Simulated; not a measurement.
## CH$_{9}$OPSi$_{2}$: molecular dynamics (part 1 of 4)

The run: molecular dynamics of CH$_{9}$OPSi$_{2}$. Method and program: RKS PBE-D4/STO-3G.

It belongs to a series of runs on one base structure; here: dynamics from the start. Figures and captions count atoms from 1; the log counts them from 0 in places.

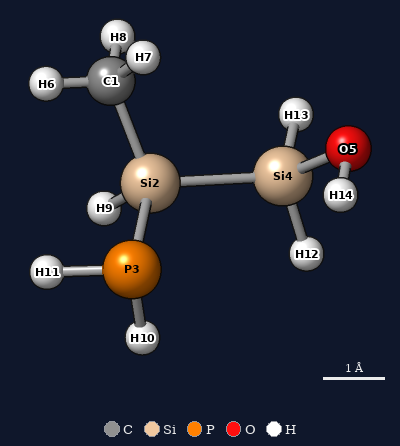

Fig. 1: The structure as given in the input (ball-and-stick view, seen at a tilt; atoms are numbered from 1 in the order of the input).

### Input file
```yaml
crystal:
  periodic: [false, false, false]
  atoms:
    - { symbol: C, position_ang: [-1.773585, 0.795709, -0.199083] }
    - { symbol: Si, position_ang: [-0.338244, -0.424608, -0.344929] }
    - { symbol: P, position_ang: [-0.34029, -1.748838, 1.457411] }
    - { symbol: Si, position_ang: [1.647941, 0.669992, -0.551329] }
    - { symbol: O, position_ang: [2.109588, 1.63982, 0.819727] }
    - { symbol: H, position_ang: [-2.741286, 0.271004, -0.124556] }
    - { symbol: H, position_ang: [-1.671977, 1.434122, 0.694541] }
    - { symbol: H, position_ang: [-1.823524, 1.460153, -1.078239] }
    - { symbol: H, position_ang: [-0.561698, -1.208433, -1.560431] }
    - { symbol: H, position_ang: [0.497635, -2.710352, 0.827659] }
    - { symbol: H, position_ang: [-1.502995, -2.448435, 1.033276] }
    - { symbol: H, position_ang: [2.689904, -0.315793, -0.865274] }
    - { symbol: H, position_ang: [1.60789, 1.62359, -1.652735] }
    - { symbol: H, position_ang: [2.187741, 0.93307, 1.572962] }
basis:
  gaussian: { orbitals: STO-3G }
hamiltonian:
  xc: pbe
  dispersion: d4
md:
  timestep: 1.0
  n_steps: 100
  ensemble: nvt_langevin
  temperature: 300.0
  initial_velocities: maxwell_boltzmann
  seed: 494157
  friction: 0.005
```

Launch command:
```bash
dft run input.yaml --threads 1 --pin off --max-ram 2048MiB --backend cpu --events-out ev --progress --plain --runs-dir out
```

### What the program printed
```
Engine: dft, x86_64-unknown-linux-gnu
Functional definition: PBE
  parameter kappa = 0.804
  parameter beta = 0.06672455060314922
  exchange = pbe_x(kappa = kappa, mu = beta*pi^2/3)
  correlation = pbe_c(beta = beta)
619 factors; integrals over basis functions are off by at most 1.2e-5 eV
mean field evaluation 1: about -27926.3332 eV, gradient 2.9e1 eV
mean field evaluation 2: about -27918.4230 eV, gradient 6.1e1 eV
mean field evaluation 4: about -27929.1499 eV, gradient 3.0e0 eV
mean field evaluation 8: about -27929.0966 eV, gradient 4.5e-2 eV
mean field -27929.09660722 eV, -1026.3753692936 hartree, gradient 2.7e-5 eV, S^2 0.000000; 0 other end points of the search recorded, 0 dependent functions left out
the calculation of the forces begins
reference -27929.09663405 eV, -1026.3753702799 hartree; 33, 33 occupied and 13, 13 virtual orbitals, 619 factors
md step     0: t =     0.00 fs  T =   278.6 K  F+E_penalty+E_count = -27929.45820623 eV  E_kin = 0.504114 eV  (23 SCF iters)
these checks for a lower state are left out or cut short: starts, cluster_reference, orbital_swaps, neighbouring_geometries, increment
619 factors; integrals over basis functions are off by at most 1.1e-5 eV
mean field evaluation 16: about -27929.1358 eV, gradient 1.3e0 eV
mean field -27929.06088621 eV, -1026.3740565708 hartree, gradient 9.2e-6 eV, S^2 0.000000; 0 other end points of the search recorded, 0 dependent functions left out
the calculation of the forces begins
reference -27929.06091321 eV, -1026.3740575630 hartree; 33, 33 occupied and 13, 13 virtual orbitals, 619 factors
md step     1: t =     1.00 fs  T =   266.6 K  F+E_penalty+E_count = -27929.42255813 eV  E_kin = 0.482501 eV  (26 SCF iters, 3 dispersion substeps)
[... from here on the SCF iterations and repeated set-up lines of each step are left out, up to the last step ...]
md step     2: t =     2.00 fs  T =   223.8 K  F+E_penalty+E_count = -27929.34187022 eV  E_kin = 0.405062 eV  (26 SCF iters, 3 dispersion substeps)
md step     3: t =     3.00 fs  T =   197.5 K  F+E_penalty+E_count = -27929.26960424 eV  E_kin = 0.357340 eV  (25 SCF iters, 3 dispersion substeps)
md step     4: t =     4.00 fs  T =   170.1 K  F+E_penalty+E_count = -27929.23097541 eV  E_kin = 0.307852 eV  (25 SCF iters, 3 dispersion substeps)
md step     5: t =     5.00 fs  T =   160.1 K  F+E_penalty+E_count = -27929.21218638 eV  E_kin = 0.289804 eV  (26 SCF iters, 3 dispersion substeps)
md step     6: t =     6.00 fs  T =   153.5 K  F+E_penalty+E_count = -27929.19758532 eV  E_kin = 0.277777 eV  (26 SCF iters, 3 dispersion substeps)
md step     7: t =     7.00 fs  T =   136.4 K  F+E_penalty+E_count = -27929.17552295 eV  E_kin = 0.246914 eV  (26 SCF iters, 3 dispersion substeps)
md step     8: t =     8.00 fs  T =   128.6 K  F+E_penalty+E_count = -27929.15382305 eV  E_kin = 0.232672 eV  (26 SCF iters, 3 dispersion substeps)
md step     9: t =     9.00 fs  T =   122.5 K  F+E_penalty+E_count = -27929.15542067 eV  E_kin = 0.221655 eV  (26 SCF iters, 3 dispersion substeps)
md step    10: t =    10.00 fs  T =   144.3 K  F+E_penalty+E_count = -27929.18771090 eV  E_kin = 0.261044 eV  (25 SCF iters, 3 dispersion substeps)
md step    11: t =    11.00 fs  T =   176.2 K  F+E_penalty+E_count = -27929.23618765 eV  E_kin = 0.318853 eV  (26 SCF iters, 3 dispersion substeps)
md step    12: t =    12.00 fs  T =   194.1 K  F+E_penalty+E_count = -27929.26889243 eV  E_kin = 0.351326 eV  (26 SCF iters, 3 dispersion substeps)
md step    13: t =    13.00 fs  T =   177.2 K  F+E_penalty+E_count = -27929.26030048 eV  E_kin = 0.320589 eV  (26 SCF iters, 3 dispersion substeps)
md step    14: t =    14.00 fs  T =   158.9 K  F+E_penalty+E_count = -27929.22303454 eV  E_kin = 0.287551 eV  (26 SCF iters, 3 dispersion substeps)
md step    15: t =    15.00 fs  T =   149.6 K  F+E_penalty+E_count = -27929.19149528 eV  E_kin = 0.270770 eV  (26 SCF iters, 3 dispersion substeps)
md step    16: t =    16.00 fs  T =   147.2 K  F+E_penalty+E_count = -27929.19540959 eV  E_kin = 0.266387 eV  (26 SCF iters, 3 dispersion substeps)
md step    17: t =    17.00 fs  T =   169.2 K  F+E_penalty+E_count = -27929.22733912 eV  E_kin = 0.306152 eV  (24 SCF iters, 3 dispersion substeps)
md step    18: t =    18.00 fs  T =   185.2 K  F+E_penalty+E_count = -27929.25383079 eV  E_kin = 0.335158 eV  (26 SCF iters, 3 dispersion substeps)
md step    19: t =    19.00 fs  T =   182.2 K  F+E_penalty+E_count = -27929.25124096 eV  E_kin = 0.329725 eV  (26 SCF iters, 3 dispersion substeps)
md step    20: t =    20.00 fs  T =   171.9 K  F+E_penalty+E_count = -27929.22374408 eV  E_kin = 0.311166 eV  (26 SCF iters, 3 dispersion substeps)
md step    21: t =    21.00 fs  T =   142.8 K  F+E_penalty+E_count = -27929.19638398 eV  E_kin = 0.258464 eV  (25 SCF iters, 3 dispersion substeps)
md step    22: t =    22.00 fs  T =   133.5 K  F+E_penalty+E_count = -27929.19244842 eV  E_kin = 0.241617 eV  (26 SCF iters, 3 dispersion substeps)
md step    23: t =    23.00 fs  T =   138.4 K  F+E_penalty+E_count = -27929.20882113 eV  E_kin = 0.250385 eV  (26 SCF iters, 3 dispersion substeps)
md step    24: t =    24.00 fs  T =   152.6 K  F+E_penalty+E_count = -27929.23586620 eV  E_kin = 0.276171 eV  (26 SCF iters, 3 dispersion substeps)
md step    25: t =    25.00 fs  T =   168.9 K  F+E_penalty+E_count = -27929.26167219 eV  E_kin = 0.305623 eV  (25 SCF iters, 3 dispersion substeps)
md step    26: t =    26.00 fs  T =   172.1 K  F+E_penalty+E_count = -27929.27400067 eV  E_kin = 0.311525 eV  (26 SCF iters, 3 dispersion substeps)
md step    27: t =    27.00 fs  T =   178.5 K  F+E_penalty+E_count = -27929.26164229 eV  E_kin = 0.323110 eV  (26 SCF iters, 3 dispersion substeps)
md step    28: t =    28.00 fs  T =   161.9 K  F+E_penalty+E_count = -27929.22856055 eV  E_kin = 0.292979 eV  (26 SCF iters, 3 dispersion substeps)
md step    29: t =    29.00 fs  T =   150.1 K  F+E_penalty+E_count = -27929.20897060 eV  E_kin = 0.271659 eV  (25 SCF iters, 3 dispersion substeps)
md step    30: t =    30.00 fs  T =   149.4 K  F+E_penalty+E_count = -27929.22446906 eV  E_kin = 0.270300 eV  (26 SCF iters, 3 dispersion substeps)
md step    31: t =    31.00 fs  T =   163.4 K  F+E_penalty+E_count = -27929.24795829 eV  E_kin = 0.295622 eV  (25 SCF iters, 3 dispersion substeps)
md step    32: t =    32.00 fs  T =   173.0 K  F+E_penalty+E_count = -27929.24951026 eV  E_kin = 0.313014 eV  (26 SCF iters, 3 dispersion substeps)
md step    33: t =    33.00 fs  T =   166.2 K  F+E_penalty+E_count = -27929.22774476 eV  E_kin = 0.300848 eV  (26 SCF iters, 3 dispersion substeps)
md step    34: t =    34.00 fs  T =   161.2 K  F+E_penalty+E_count = -27929.21036882 eV  E_kin = 0.291782 eV  (26 SCF iters, 3 dispersion substeps)
md step    35: t =    35.00 fs  T =   164.8 K  F+E_penalty+E_count = -27929.22553998 eV  E_kin = 0.298284 eV  (26 SCF iters, 3 dispersion substeps)
md step    36: t =    36.00 fs  T =   185.2 K  F+E_penalty+E_count = -27929.27040123 eV  E_kin = 0.335093 eV  (24 SCF iters, 3 dispersion substeps)
md step    37: t =    37.00 fs  T =   214.1 K  F+E_penalty+E_count = -27929.30676046 eV  E_kin = 0.387361 eV  (26 SCF iters, 3 dispersion substeps)
md step    38: t =    38.00 fs  T =   214.1 K  F+E_penalty+E_count = -27929.30650681 eV  E_kin = 0.387396 eV  (26 SCF iters, 3 dispersion substeps)
md step    39: t =    39.00 fs  T =   194.4 K  F+E_penalty+E_count = -27929.27338204 eV  E_kin = 0.351884 eV  (26 SCF iters, 3 dispersion substeps)
md step    40: t =    40.00 fs  T =   191.1 K  F+E_penalty+E_count = -27929.23479175 eV  E_kin = 0.345891 eV  (26 SCF iters, 3 dispersion substeps)
md step    41: t =    41.00 fs  T =   181.1 K  F+E_penalty+E_count = -27929.19851033 eV  E_kin = 0.327706 eV  (26 SCF iters, 3 dispersion substeps)
md step    42: t =    42.00 fs  T =   163.1 K  F+E_penalty+E_count = -27929.15758102 eV  E_kin = 0.295095 eV  (26 SCF iters, 3 dispersion substeps)
md step    43: t =    43.00 fs  T =   156.0 K  F+E_penalty+E_count = -27929.12617901 eV  E_kin = 0.282297 eV  (26 SCF iters, 3 dispersion substeps)
md step    44: t =    44.00 fs  T =   149.3 K  F+E_penalty+E_count = -27929.12044587 eV  E_kin = 0.270157 eV  (26 SCF iters, 3 dispersion substeps)
md step    45: t =    45.00 fs  T =   151.1 K  F+E_penalty+E_count = -27929.13021089 eV  E_kin = 0.273446 eV  (26 SCF iters, 3 dispersion substeps)
md step    46: t =    46.00 fs  T =   148.1 K  F+E_penalty+E_count = -27929.13573407 eV  E_kin = 0.268062 eV  (26 SCF iters, 3 dispersion substeps)
md step    47: t =    47.00 fs  T =   140.4 K  F+E_penalty+E_count = -27929.12939743 eV  E_kin = 0.254020 eV  (26 SCF iters, 3 dispersion substeps)
md step    48: t =    48.00 fs  T =   144.1 K  F+E_penalty+E_count = -27929.12692663 eV  E_kin = 0.260842 eV  (26 SCF iters, 3 dispersion substeps)
md step    49: t =    49.00 fs  T =   156.3 K  F+E_penalty+E_count = -27929.15083296 eV  E_kin = 0.282883 eV  (25 SCF iters, 3 dispersion substeps)
md step    50: t =    50.00 fs  T =   184.0 K  F+E_penalty+E_count = -27929.18903940 eV  E_kin = 0.332944 eV  (26 SCF iters, 3 dispersion substeps)
md step    51: t =    51.00 fs  T =   195.6 K  F+E_penalty+E_count = -27929.21487379 eV  E_kin = 0.353982 eV  (26 SCF iters, 3 dispersion substeps)
md step    52: t =    52.00 fs  T =   196.7 K  F+E_penalty+E_count = -27929.22257155 eV  E_kin = 0.356015 eV  (26 SCF iters, 3 dispersion substeps)
md step    53: t =    53.00 fs  T =   187.1 K  F+E_penalty+E_count = -27929.22505953 eV  E_kin = 0.338626 eV  (26 SCF iters, 3 dispersion substeps)
md step    54: t =    54.00 fs  T =   178.8 K  F+E_penalty+E_count = -27929.22642035 eV  E_kin = 0.323553 eV  (25 SCF iters, 3 dispersion substeps)
md step    55: t =    55.00 fs  T =   189.4 K  F+E_penalty+E_count = -27929.22682000 eV  E_kin = 0.342789 eV  (24 SCF iters, 3 dispersion substeps)
md step    56: t =    56.00 fs  T =   201.9 K  F+E_penalty+E_count = -27929.22486290 eV  E_kin = 0.365303 eV  (26 SCF iters, 3 dispersion substeps)
md step    57: t =    57.00 fs  T =   216.8 K  F+E_penalty+E_count = -27929.22985641 eV  E_kin = 0.392396 eV  (26 SCF iters, 3 dispersion substeps)
md step    58: t =    58.00 fs  T =   219.1 K  F+E_penalty+E_count = -27929.24834744 eV  E_kin = 0.396525 eV  (26 SCF iters, 3 dispersion substeps)
md step    59: t =    59.00 fs  T =   211.3 K  F+E_penalty+E_count = -27929.25298647 eV  E_kin = 0.382463 eV  (26 SCF iters, 3 dispersion substeps)
md step    60: t =    60.00 fs  T =   196.2 K  F+E_penalty+E_count = -27929.22634329 eV  E_kin = 0.355013 eV  (26 SCF iters, 3 dispersion substeps)
md step    61: t =    61.00 fs  T =   185.1 K  F+E_penalty+E_count = -27929.18648562 eV  E_kin = 0.334889 eV  (26 SCF iters, 3 dispersion substeps)
md step    62: t =    62.00 fs  T =   171.6 K  F+E_penalty+E_count = -27929.16606711 eV  E_kin = 0.310618 eV  (26 SCF iters, 3 dispersion substeps)
md step    63: t =    63.00 fs  T =   180.2 K  F+E_penalty+E_count = -27929.17622030 eV  E_kin = 0.326148 eV  (25 SCF iters, 3 dispersion substeps)
md step    64: t =    64.00 fs  T =   188.0 K  F+E_penalty+E_count = -27929.19785039 eV  E_kin = 0.340222 eV  (26 SCF iters, 3 dispersion substeps)
md step    65: t =    65.00 fs  T =   200.6 K  F+E_penalty+E_count = -27929.20350217 eV  E_kin = 0.362957 eV  (25 SCF iters, 3 dispersion substeps)
md step    66: t =    66.00 fs  T =   193.5 K  F+E_penalty+E_count = -27929.18640798 eV  E_kin = 0.350176 eV  (25 SCF iters, 3 dispersion substeps)
md step    67: t =    67.00 fs  T =   172.3 K  F+E_penalty+E_count = -27929.17099650 eV  E_kin = 0.311872 eV  (26 SCF iters, 3 dispersion substeps)
md step    68: t =    68.00 fs  T =   178.4 K  F+E_penalty+E_count = -27929.16326913 eV  E_kin = 0.322909 eV  (26 SCF iters, 3 dispersion substeps)
md step    69: t =    69.00 fs  T =   177.7 K  F+E_penalty+E_count = -27929.14943786 eV  E_kin = 0.321486 eV  (26 SCF iters, 3 dispersion substeps)
md step    70: t =    70.00 fs  T =   172.9 K  F+E_penalty+E_count = -27929.13100897 eV  E_kin = 0.312890 eV  (26 SCF iters, 3 dispersion substeps)
md step    71: t =    71.00 fs  T =   160.5 K  F+E_penalty+E_count = -27929.12168433 eV  E_kin = 0.290454 eV  (26 SCF iters, 3 dispersion substeps)
md step    72: t =    72.00 fs  T =   160.8 K  F+E_penalty+E_count = -27929.12712000 eV  E_kin = 0.291031 eV  (26 SCF iters, 3 dispersion substeps)
md step    73: t =    73.00 fs  T =   173.8 K  F+E_penalty+E_count = -27929.13246497 eV  E_kin = 0.314496 eV  (26 SCF iters, 3 dispersion substeps)
md step    74: t =    74.00 fs  T =   179.7 K  F+E_penalty+E_count = -27929.13286246 eV  E_kin = 0.325128 eV  (24 SCF iters, 3 dispersion substeps)
md step    75: t =    75.00 fs  T =   187.2 K  F+E_penalty+E_count = -27929.14929181 eV  E_kin = 0.338853 eV  (26 SCF iters, 3 dispersion substeps)
md step    76: t =    76.00 fs  T =   211.4 K  F+E_penalty+E_count = -27929.19012435 eV  E_kin = 0.382521 eV  (26 SCF iters, 3 dispersion substeps)
md step    77: t =    77.00 fs  T =   213.3 K  F+E_penalty+E_count = -27929.22646537 eV  E_kin = 0.385985 eV  (26 SCF iters, 3 dispersion substeps)
md step    78: t =    78.00 fs  T =   217.1 K  F+E_penalty+E_count = -27929.22272669 eV  E_kin = 0.392885 eV  (25 SCF iters, 3 dispersion substeps)
md step    79: t =    79.00 fs  T =   194.3 K  F+E_penalty+E_count = -27929.16951998 eV  E_kin = 0.351576 eV  (26 SCF iters, 3 dispersion substeps)
md step    80: t =    80.00 fs  T =   151.6 K  F+E_penalty+E_count = -27929.09979634 eV  E_kin = 0.274286 eV  (26 SCF iters, 3 dispersion substeps)
md step    81: t =    81.00 fs  T =   138.4 K  F+E_penalty+E_count = -27929.06229137 eV  E_kin = 0.250460 eV  (26 SCF iters, 3 dispersion substeps)
md step    82: t =    82.00 fs  T =   147.5 K  F+E_penalty+E_count = -27929.07279552 eV  E_kin = 0.266990 eV  (26 SCF iters, 3 dispersion substeps)
md step    83: t =    83.00 fs  T =   162.8 K  F+E_penalty+E_count = -27929.10628050 eV  E_kin = 0.294667 eV  (26 SCF iters, 3 dispersion substeps)
md step    84: t =    84.00 fs  T =   172.2 K  F+E_penalty+E_count = -27929.13158245 eV  E_kin = 0.311586 eV  (26 SCF iters, 3 dispersion substeps)
md step    85: t =    85.00 fs  T =   177.5 K  F+E_penalty+E_count = -27929.14233059 eV  E_kin = 0.321129 eV  (26 SCF iters, 3 dispersion substeps)
md step    86: t =    86.00 fs  T =   187.1 K  F+E_penalty+E_count = -27929.15334426 eV  E_kin = 0.338666 eV  (26 SCF iters, 3 dispersion substeps)
md step    87: t =    87.00 fs  T =   194.3 K  F+E_penalty+E_count = -27929.17298872 eV  E_kin = 0.351579 eV  (26 SCF iters, 3 dispersion substeps)
md step    88: t =    88.00 fs  T =   215.5 K  F+E_penalty+E_count = -27929.19476379 eV  E_kin = 0.390032 eV  (26 SCF iters, 3 dispersion substeps)
md step    89: t =    89.00 fs  T =   236.2 K  F+E_penalty+E_count = -27929.21667284 eV  E_kin = 0.427375 eV  (26 SCF iters, 3 dispersion substeps)
md step    90: t =    90.00 fs  T =   245.6 K  F+E_penalty+E_count = -27929.22716562 eV  E_kin = 0.444373 eV  (26 SCF iters, 3 dispersion substeps)
md step    91: t =    91.00 fs  T =   237.4 K  F+E_penalty+E_count = -27929.22245707 eV  E_kin = 0.429536 eV  (26 SCF iters, 3 dispersion substeps)
md step    92: t =    92.00 fs  T =   227.4 K  F+E_penalty+E_count = -27929.21295682 eV  E_kin = 0.411486 eV  (25 SCF iters, 3 dispersion substeps)
md step    93: t =    93.00 fs  T =   225.3 K  F+E_penalty+E_count = -27929.19905238 eV  E_kin = 0.407786 eV  (24 SCF iters, 3 dispersion substeps)
md step    94: t =    94.00 fs  T =   216.8 K  F+E_penalty+E_count = -27929.18655447 eV  E_kin = 0.392374 eV  (26 SCF iters, 3 dispersion substeps)
md step    95: t =    95.00 fs  T =   206.2 K  F+E_penalty+E_count = -27929.19072294 eV  E_kin = 0.373168 eV  (26 SCF iters, 3 dispersion substeps)
md step    96: t =    96.00 fs  T =   216.5 K  F+E_penalty+E_count = -27929.20393840 eV  E_kin = 0.391699 eV  (26 SCF iters, 3 dispersion substeps)
md step    97: t =    97.00 fs  T =   223.6 K  F+E_penalty+E_count = -27929.20265239 eV  E_kin = 0.404603 eV  (26 SCF iters, 3 dispersion substeps)
md step    98: t =    98.00 fs  T =   215.9 K  F+E_penalty+E_count = -27929.17657030 eV  E_kin = 0.390764 eV  (26 SCF iters, 3 dispersion substeps)
md step    99: t =    99.00 fs  T =   201.1 K  F+E_penalty+E_count = -27929.13973855 eV  E_kin = 0.363927 eV  (26 SCF iters, 3 dispersion substeps)
these checks for a lower state are left out or cut short: starts, cluster_reference, orbital_swaps, neighbouring_geometries, increment
620 factors; integrals over basis functions are off by at most 2.5e-5 eV
mean field -27928.75289703 eV, -1026.3627381770 hartree, gradient 1.6e-5 eV, S^2 0.000000; 0 other end points of the search recorded, 0 dependent functions left out
the calculation of the forces begins
reference -27928.75292377 eV, -1026.3627391600 hartree; 33, 33 occupied and 13, 13 virtual orbitals, 620 factors
620 factors; integrals over basis functions are off by at most 2.5e-5 eV
mean field evaluation 800: about -27925.8713 eV, gradient 2.9e1 eV
mean field -27928.75289703 eV, -1026.3627381770 hartree, gradient 1.6e-5 eV, S^2 0.000000; 1 other end points of the search recorded, 0 dependent functions left out
the calculation of the forces begins
reference -27928.75292377 eV, -1026.3627391600 hartree; 33, 33 occupied and 13, 13 virtual orbitals, 620 factors
md step   100: t =   100.00 fs  T =   195.4 K  F+E_penalty+E_count = -27929.11118468 eV  E_kin = 0.353691 eV  (24 SCF iters, 3 dispersion substeps)
```

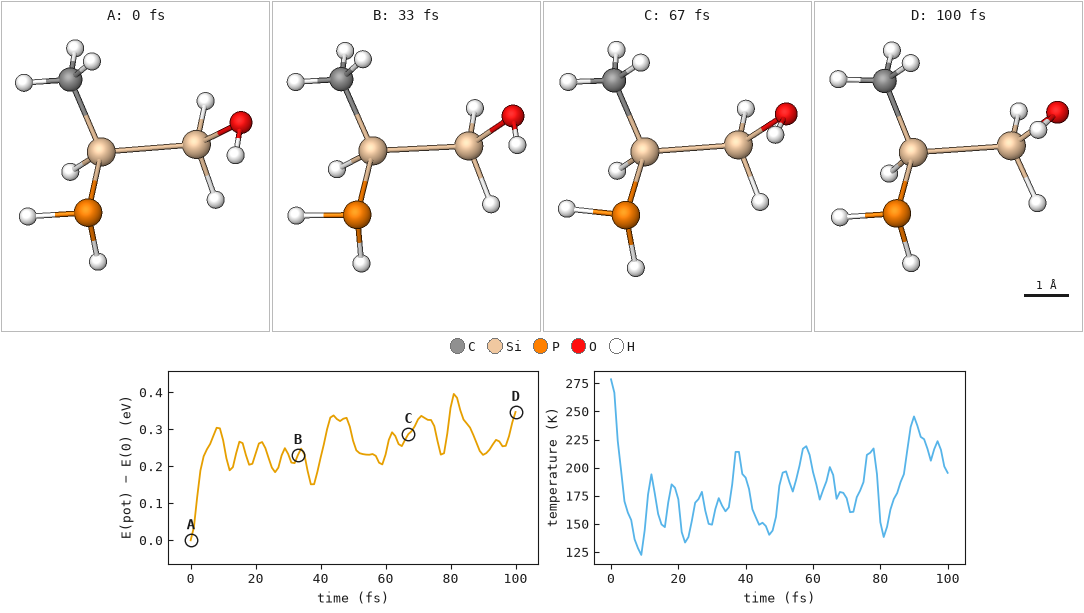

Fig. 2: Frames of the molecular dynamics (ball-and-stick, seen at a tilt) above the curves, on which the letters mark them. The trajectory kept here has 101 frames over 100 fs. The temperature starts at 279 K, ranges from 122 to 279 K and averages 194 K over the second half. The potential energy ends 0.347 eV above its first value. After an unweighted best fit of the last frame on the first, the root-mean-square displacement is 0.23 Å, and H14 has moved furthest (0.54 Å).

Run time: the PBE-D4/STO-3G dynamics run behind this (14 atoms in its input) took 6.7 min on one thread of Intel Xeon Platinum 8259CL (Skylake/Cascade Lake), with a peak memory of 0.12 GiB. The host was shared, so the time is rough. The program was a development build.
